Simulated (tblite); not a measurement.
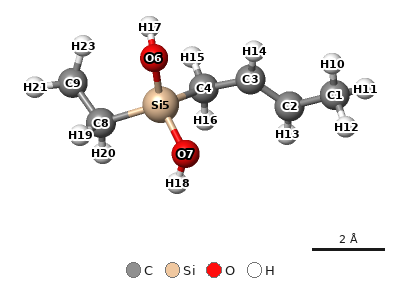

This is the input geometry for a relaxation of C₆H₁₄O₂Si. Style: ball-and-stick. Shown face on.

All numbers below come from tblite, GFN2-xTB geometry optimisation, gas phase.

```xyz
23

C    -3.9587    0.1090    0.0284
C    -2.6663   -0.6006    0.0462
C    -1.5979    0.0813    0.5378
C    -0.2694   -0.5475    0.5874
Si    0.8597    0.5046   -0.4741
O     0.9863    2.0896    0.1616
O     0.1318    0.5457   -2.0398
C     2.5531   -0.2094   -0.6630
C     3.3671   -0.2129    0.5969
H    -3.9210    1.1171    0.4862
H    -4.7684   -0.4905    0.5422
H    -4.2900    0.2060   -1.0213
H    -2.5537   -1.6381   -0.2819
H    -1.7372    1.1226    0.8765
H     0.0833   -0.6399    1.6241
H    -0.2661   -1.5633    0.1349
H     1.1368    2.0682    1.1599
H     0.3970   -0.2718   -2.5326
H     3.0920    0.4429   -1.3946
H     2.5379   -1.2125   -1.0949
H     4.4044    0.0569    0.3217
H     3.4118   -1.2237    1.0555
H     3.0627    0.5662    1.3530
```

> Where does the relaxation end?

The atom that moves furthest after the best rigid fit is H18 (1.40 Å). Largest moves by element: H 1.40 Å, O 0.36 Å, C 0.16 Å, Si 0.12 Å. Near-neighbour distances that change, for instance: Si5–O7 1.727 → 1.623 Å, Si5–O6 1.712 → 1.639 Å, O6–H17 1.010 → 0.952 Å, Si5–C8 1.847 → 1.901 Å. Bond angles that change, for instance: Si5–O7–H18 108.6° → 119.7°, Si5–O6–H17 111.0° → 120.8°, C1–C2–C3 116.9° → 124.7°. Among other motions, groups turn about Si5–O7 by about 155°, C8–C9 by about 35°. After 176 geometry steps the energy has fallen by 23.5 kcal/mol. The run took 1.7 s on 1 thread of Arm Neoverse V1 (shared host).

Final geometry:

```xyz
23

C    -3.9803    0.0181   -0.0226
C    -2.6022   -0.5577    0.0065
C    -1.5772   -0.0267    0.6539
C    -0.1909   -0.5737    0.6448
Si    0.9034    0.4349   -0.5681
O     0.8500    2.0234   -0.1672
O     0.3289    0.3476   -2.0834
C     2.6776   -0.2416   -0.6628
C     3.4038   -0.2697    0.6790
H    -4.0200    0.9565    0.5254
H    -4.6936   -0.6768    0.4213
H    -4.2952    0.1992   -1.0506
H    -2.4683   -1.4786   -0.5468
H    -1.7124    0.8981    1.2009
H     0.2213   -0.5370    1.6535
H    -0.2111   -1.6183    0.3377
H     1.1694    2.3246    0.6778
H    -0.4901    0.7841   -2.3042
H     3.2471    0.3721   -1.3609
H     2.6676   -1.2477   -1.0789
H     4.4139   -0.6591    0.5634
H     2.8772   -0.9024    1.3901
H     3.4763    0.7308    1.1014
```

The end point in the same view:

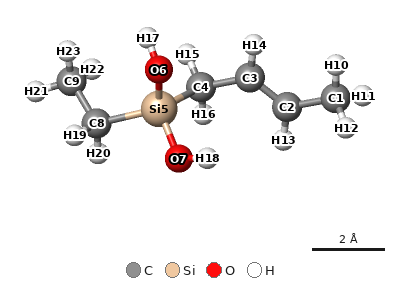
